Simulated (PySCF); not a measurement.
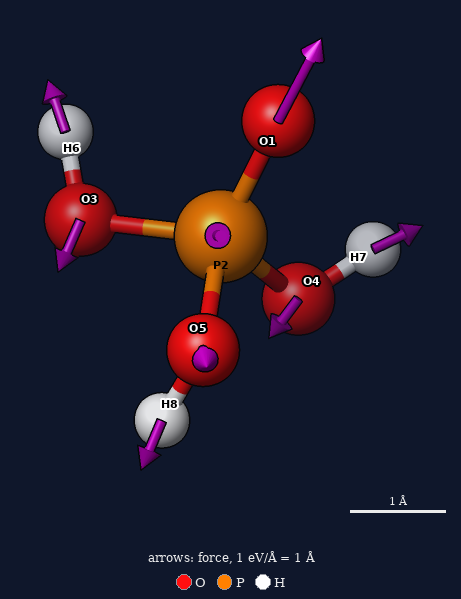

Starting geometry of PH3O4 with the computed forces as purple arrows. Style: ball-and-stick. Shown at a tilt.

The start comes from GFN2-xTB.

The calculation used PySCF 2.14.0, density-fitted response routines, PBE0-D3(BJ)/def2-SVP geometry optimisation, gas phase. 

Is this structure relaxed? If not, where do the atoms go?

Answer. It isn't relaxed: the largest force vector, on O1, is 1.12 eV/Å. The final displacements have little in common with the starting forces (cosine between the two patterns 0.04). The largest moves after the best rigid fit, 0.20 Å, are those of O4 and H6. By element the largest moves are H 0.20 Å, O 0.20 Å, P 0.05 Å. Some distances before and after: P2–O5 1.578 → 1.598 Å, O1–P2 1.456 → 1.470 Å, O3–H6 0.955 → 0.966 Å, P2–O4 1.607 → 1.617 Å. Bond angles that change, for instance: O1–P2–O3 115.3° → 118.6°, P2–O3–H6 109.2° → 112.0°, P2–O5–H8 110.7° → 113.4°. Among other motions, groups turn about P2–O3 by about 25°, P2–O4 by about 20°. After 16 geometry steps the energy has fallen by 5.79 kJ/mol. Cost: 57 s on 1 thread of Intel(R) Xeon(R) Platinum 8259CL CPU @ 2.50GHz, with other jobs on the host.
